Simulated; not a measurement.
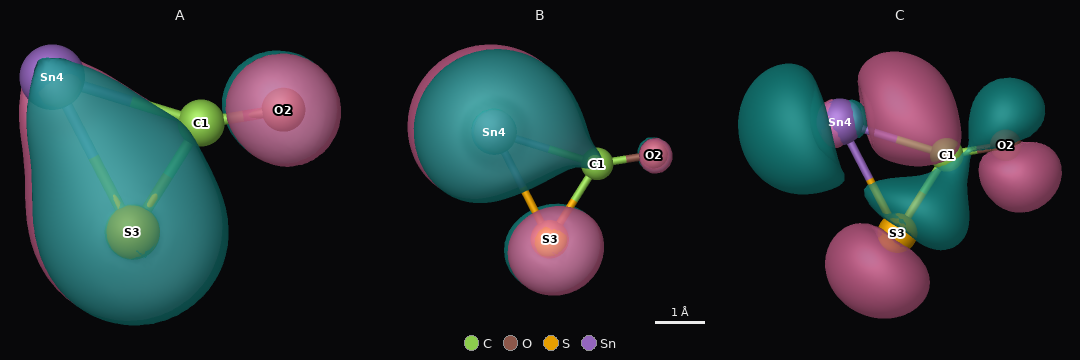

The picture shows: COSSn (SMILES O=[C]1[S+]=[Sn-]1). Three frontier orbitals at ±0.08 Å⁻³ᐟ² (teal and pink are the two phases), in no order.

Geometry: PBE0-D3(BJ)/def2-SVP; core potentials replace the inner electrons of Sn.

The calculation used isolated molecule in a Gaussian basis; Kohn-Sham density functional theory, functional PBE0.

Input file:

```
crystal:
  periodic: [false, false, false]
  atoms:
    - {symbol: C, position_ang: [-1.101595, -3.761592, 1.614333]}
    - {symbol: O, position_ang: [-1.950911, -4.328385, 2.214300]}
    - {symbol: S, position_ang: [-0.662244, -3.775925, -0.161981]}
    - {symbol: Sn, position_ang: [0.629275, -2.386836, 1.438659]}
basis:
  gaussian:
    orbitals: def2-TZVPD
hamiltonian:
  xc: {name: PBE0}
output:
  forces: true
  orbitals: {seedname: orbitals}
```

Launched as:

```sh
dft run input.yaml --threads 1 --pin off --max-ram 2610MiB --events-out events.jsonl --progress --plain --runs-dir runs
```

Which picture is the HOMO−1, the HOMO and the LUMO?

A is the HOMO−1 (−7.94 eV). It lies mainly on S3 (about 65 %), O2 (about 15 %) and Sn4 (about 15 %); it changes sign across the molecular plane (π type). C is the HOMO (−6.00 eV). It lies mainly on Sn4 (about 30 %), O2 (about 25 %), S3 (about 25 %) and C1 (about 20 %); it is symmetric in the molecular plane (an in-plane orbital: σ, lone-pair or in-plane π type). B is the LUMO (−3.27 eV). By Hirshfeld shares it lies mainly on Sn4 (about 80 %) and S3 (about 15 %); it changes sign across the molecular plane (π type).

What is the HOMO–LUMO gap?

2.73 eV between the orbital energies.

Run time: the run behind this (4 atoms in its input) needed 10 s on one thread of Arm Neoverse V1. The host was shared, so the time is rough. The program was a development build.
